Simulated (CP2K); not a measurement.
**SiNH3ClO (SMILES [NH][SiH](O)Cl): UPBE/DZVP-MOLOPT-SR-GTH (core potential)**

Aim: the vertical ionisation energy of SiNH3ClO at UPBE/DZVP-MOLOPT-SR-GTH (core potential), from 2 runs. 

Program for the calculation: CP2K 2026.2.

## (1) Starting point

SiNH3ClO has 7 atoms, charge 0, and is taken as a doublet. As SMILES, `[NH][SiH](O)Cl`. The coordinates come from a PBE0-D4/def2-TZVP relaxation. This is one conformer, not always the lowest.

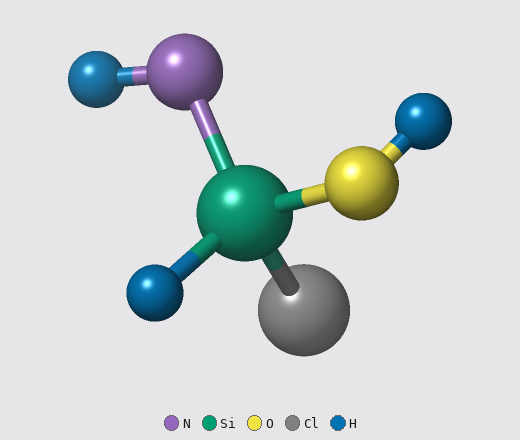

The structure, seen from a chosen angle (nitrogen purple, silicon teal, oxygen yellow, chlorine grey, hydrogen blue).

## (2) A single-point energy at UPBE/DZVP-MOLOPT-SR-GTH (core potential)

gas.inp reads:

```
&GLOBAL
  PROJECT gas
  RUN_TYPE ENERGY
  PRINT_LEVEL MEDIUM
&END GLOBAL

&FORCE_EVAL
  METHOD QS
  &DFT
    BASIS_SET_FILE_NAME BASIS_MOLOPT
    POTENTIAL_FILE_NAME GTH_POTENTIALS
    CHARGE 0
    MULTIPLICITY 2
    UNRESTRICTED_KOHN_SHAM T
    &QS
      METHOD GPW
      EPS_DEFAULT 1.0E-10
    &END QS
    &MGRID
      CUTOFF 400
      REL_CUTOFF 50
      NGRIDS 4
    &END MGRID
    &POISSON
      PERIODIC NONE
      POISSON_SOLVER MULTIPOLE
    &END POISSON
    &SCF
      SCF_GUESS ATOMIC
      EPS_SCF 1.0E-05
      MAX_SCF 40
      &OT ON
        MINIMIZER DIIS
        PRECONDITIONER FULL_ALL
      &END OT
      &OUTER_SCF
        EPS_SCF 1.0E-05
        MAX_SCF 2
      &END OUTER_SCF
    &END SCF
    &XC
      &XC_FUNCTIONAL PBE
      &END XC_FUNCTIONAL
    &END XC
    &PRINT
      &MOMENTS
        PERIODIC F
        REFERENCE COM
        MAX_MOMENT 1
      &END MOMENTS
      &MO_CUBES
        NLUMO 2
        NHOMO -1
        WRITE_CUBE F
      &END MO_CUBES
      &HIRSHFELD OFF
      &END HIRSHFELD
    &END PRINT
  &END DFT
  &SUBSYS
    &CELL
      ABC [angstrom] 10.3 10.3 9.6
      PERIODIC NONE
    &END CELL
    &COORD
      UNIT bohr
      N     -0.5856261     2.1004306    -1.6612582
      Si    -0.1396508    -0.2159957     0.6243655
      O      2.7695826    -1.1910944     0.5759885
      Cl    -2.6267193    -3.0120345    -0.4176295
      H     -2.1760196     3.1696376    -1.4291999
      H     -0.6587585     0.5295013     3.2592106
      H      3.5330320    -1.5087573    -1.0378376
    &END COORD
    &TOPOLOGY
      &CENTER_COORDINATES
      &END CENTER_COORDINATES
    &END TOPOLOGY
    &KIND N
      BASIS_SET DZVP-MOLOPT-SR-GTH-q5
      POTENTIAL GTH-PBE-q5
    &END KIND
    &KIND Si
      BASIS_SET DZVP-MOLOPT-SR-GTH-q4
      POTENTIAL GTH-PBE-q4
    &END KIND
    &KIND O
      BASIS_SET DZVP-MOLOPT-SR-GTH-q6
      POTENTIAL GTH-PBE-q6
    &END KIND
    &KIND Cl
      BASIS_SET DZVP-MOLOPT-SR-GTH-q7
      POTENTIAL GTH-PBE-q7
    &END KIND
    &KIND H
      BASIS_SET DZVP-MOLOPT-SR-GTH-q1
      POTENTIAL GTH-PBE-q1
    &END KIND
  &END SUBSYS
&END FORCE_EVAL
```

The run is started by

```sh
OMP_NUM_THREADS=1 cp2k.psmp gas.inp > gas.out
```

Standard output:

```text
CP2K| version string:                                       CP2K version 2026.2
[...]
 GLOBAL| Method name                                                        CP2K
[...]
 GLOBAL| Run type                                                         ENERGY
[...]
 DFT| Spin unrestricted (spin-polarized) Kohn-Sham calculation               UKS
 DFT| Multiplicity                                                             2
[...]
 DFT| Charge                                                                   0
[...]
 FUNCTIONAL| PBE:
 QS| Method:                                                                 GPW
[...]
 QS| Density cutoff [a.u.]:                                                200.0
[...]
 QS| Relative density cutoff [a.u.]:                                        25.0
[...]
                             - Atoms:                                          7
[...]
                             - Spherical basis functions:                     67
[...]
 Number of electrons:                                                         13
[...]
     1 OT DIIS     0.15E+00    1.6     0.13622504       -43.6355125068 -4.36E+01
[...]
    40 OT DIIS     0.15E+00    1.7     0.00000843       -46.6898478557 -6.82E-08
  *** SCF run converged in    40 steps ***
[...]
  Overlap energy of the core charge distribution:               0.00000012422091
  Self energy of the core charge distribution:               -114.58000802085938
  Core Hamiltonian energy:                                     30.73372762195289
  Hartree energy:                                              48.41555375278252
  Exchange-correlation energy:                                -11.25912133384131
  Total energy:                                               -46.68984785574435
[...]
                     Mulliken Population Analysis
 #  Atom  Element  Kind  Atomic population (alpha,beta) Net charge  Spin moment
       1     N        1         3.074769     2.140564    -0.215333     0.934205
       2     Si       2         1.823401     1.830654     0.345945    -0.007253
       3     O        3         3.176211     3.167051    -0.343261     0.009160
       4     Cl       4         3.596918     3.529965    -0.126883     0.066953
       5     H        5         0.436957     0.446980     0.116063    -0.010023
       6     H        5         0.472595     0.465152     0.062253     0.007443
       7     H        5         0.419149     0.419635     0.161217    -0.000486
 # Total charge and spin       13.000000    12.000000    -0.000000     1.000000
[...]
  Dipole moment [Debye]
    X= -0.2692368E+00 Y=  0.7055086E+00 Z= -0.9734269E-01  Total=      0.7613846
[...]
 HOMO - LUMO gap [eV] :    1.800993
 ENERGY| Total FORCE_EVAL ( QS ) energy [hartree]            -46.689847855744354
[...]
```

Run time: 74 s. Hardware: 1 thread of Arm Neoverse V2, shared host; peak memory 0.98 GiB.

## (3) The singlet cation at the same level

molecule.inp reads:

```
&GLOBAL
    PROJECT molecule
    RUN_TYPE ENERGY
    PRINT_LEVEL MEDIUM
&END GLOBAL
&FORCE_EVAL
    METHOD QUICKSTEP
    &DFT
        BASIS_SET_FILE_NAME BASIS_MOLOPT
        POTENTIAL_FILE_NAME GTH_POTENTIALS
        CHARGE 1
        MULTIPLICITY 1
        &QS
            METHOD GPW
            EPS_DEFAULT 1.0E-10
        &END QS
        &MGRID
            CUTOFF 400
            REL_CUTOFF 50
            NGRIDS 4
        &END MGRID
        &POISSON
            PERIODIC NONE
            POISSON_SOLVER MULTIPOLE
        &END POISSON
        &SCF
            SCF_GUESS ATOMIC
            EPS_SCF 1.0E-06
            MAX_SCF 40
            &OT ON
                MINIMIZER DIIS
                PRECONDITIONER FULL_SINGLE_INVERSE
            &END OT
            &OUTER_SCF
                EPS_SCF 1.0E-06
                MAX_SCF 10
            &END OUTER_SCF
        &END SCF
        &XC
            &XC_FUNCTIONAL PBE
            &END XC_FUNCTIONAL
        &END XC
        &PRINT
            &MOMENTS
                PERIODIC F
                REFERENCE COM
                MAX_MOMENT 1
            &END MOMENTS
            &MO_CUBES
                NLUMO 1
                NHOMO -1
                WRITE_CUBE F
            &END MO_CUBES
            &HIRSHFELD OFF
            &END HIRSHFELD
        &END PRINT
    &END DFT
    &SUBSYS
        &CELL
            ABC [angstrom] 10.3 10.3 9.6
            PERIODIC NONE
        &END CELL
        &COORD
            N     -0.309900     1.111500    -0.879100
            Si    -0.073900    -0.114300     0.330400
            O      1.465600    -0.630300     0.304800
            Cl    -1.390000    -1.593900    -0.221000
            H     -1.151500     1.677300    -0.756300
            H     -0.348600     0.280200     1.724700
            H      1.869600    -0.798400    -0.549200
        &END COORD
        &TOPOLOGY
            &CENTER_COORDINATES
            &END CENTER_COORDINATES
        &END TOPOLOGY
        &KIND N
            BASIS_SET DZVP-MOLOPT-SR-GTH-q5
            POTENTIAL GTH-PBE-q5
        &END KIND
        &KIND Si
            BASIS_SET DZVP-MOLOPT-SR-GTH-q4
            POTENTIAL GTH-PBE-q4
        &END KIND
        &KIND O
            BASIS_SET DZVP-MOLOPT-SR-GTH-q6
            POTENTIAL GTH-PBE-q6
        &END KIND
        &KIND Cl
            BASIS_SET DZVP-MOLOPT-SR-GTH-q7
            POTENTIAL GTH-PBE-q7
        &END KIND
        &KIND H
            BASIS_SET DZVP-MOLOPT-SR-GTH-q1
            POTENTIAL GTH-PBE-q1
        &END KIND
    &END SUBSYS
&END FORCE_EVAL
```

The run is started by

```sh
OMP_NUM_THREADS=1 cp2k.psmp -i molecule.inp -o molecule.out
```

Standard output:

```text
CP2K| version string:                                       CP2K version 2026.2
[...]
 GLOBAL| Method name                                                        CP2K
[...]
 GLOBAL| Run type                                                         ENERGY
[...]
 DFT| Spin restricted Kohn-Sham (RKS) calculation                            RKS
 DFT| Multiplicity                                                             1
[...]
 DFT| Charge                                                                   1
[...]
 FUNCTIONAL| PBE:
 QS| Method:                                                                 GPW
[...]
 QS| Density cutoff [a.u.]:                                                200.0
[...]
 QS| Relative density cutoff [a.u.]:                                        25.0
[...]
                             - Atoms:                                          7
[...]
                             - Spherical basis functions:                     67
[...]
 Number of electrons:                                                         24
[...]
     1 OT DIIS     0.80E-01    1.1     0.22294481       -43.3521351169 -4.34E+01
[...]
    30 OT DIIS     0.80E-01    1.1     0.00000080       -46.2879341939 -1.21E-10
  *** SCF run converged in    30 steps ***
[...]
  Overlap energy of the core charge distribution:               0.00000012422085
  Self energy of the core charge distribution:               -114.58000802085938
  Core Hamiltonian energy:                                     30.27781894902141
  Hartree energy:                                              48.88091914059549
  Exchange-correlation energy:                                -10.86666438687942
  Total energy:                                               -46.28793419390104
[...]
                     Mulliken Population Analysis
 #  Atom  Element  Kind  Atomic population                           Net charge
       1     N        1          4.926235                              0.073765
       2     Si       2          3.546036                              0.453964
       3     O        3          6.206809                             -0.206809
       4     Cl       4          6.794728                              0.205272
       5     H        5          0.828600                              0.171400
       6     H        5          0.900046                              0.099954
       7     H        5          0.797545                              0.202455
 # Total charge                             24.000000                  1.000000
[...]
  Dipole moment [Debye]
    X= -0.5514989E+00 Y=  0.2280387E+01 Z= -0.6307946E+00  Total=      2.4294479
[...]
 HOMO - LUMO gap [eV] :    0.103237
 ENERGY| Total FORCE_EVAL ( QS ) energy [hartree]            -46.287934193901044
[...]
```

Wall time 74 s (1 thread of Arm Neoverse V2, shared host); peak memory 0.77 GiB.

## (4) What came out

At UPBE/DZVP-MOLOPT-SR-GTH (core potential):

```
                                            quantity         value
                      doublet SiNH3ClO: total energy  -46.68985 Eh
                     doublet SiNH3ClO: dipole moment        0.76 D
doublet SiNH3ClO: HOMO energy (highest over α and β)      -6.83 eV
 doublet SiNH3ClO: LUMO energy (lowest over α and β)      -5.03 eV
                              doublet SiNH3ClO: ⟨S²⟩         0.753
                        singlet cation: total energy  -46.28793 Eh
                         singlet cation: HOMO energy     -14.01 eV
                         singlet cation: LUMO energy     -13.90 eV
                       singlet cation: HOMO–LUMO gap       0.10 eV
  vertical ionisation energy (to the singlet cation)     10.937 eV
```

The vertical ionisation energy comes to 10.94 eV (1055 kJ/mol). Only the singlet of the ionised species was computed; a triplet could lie lower.
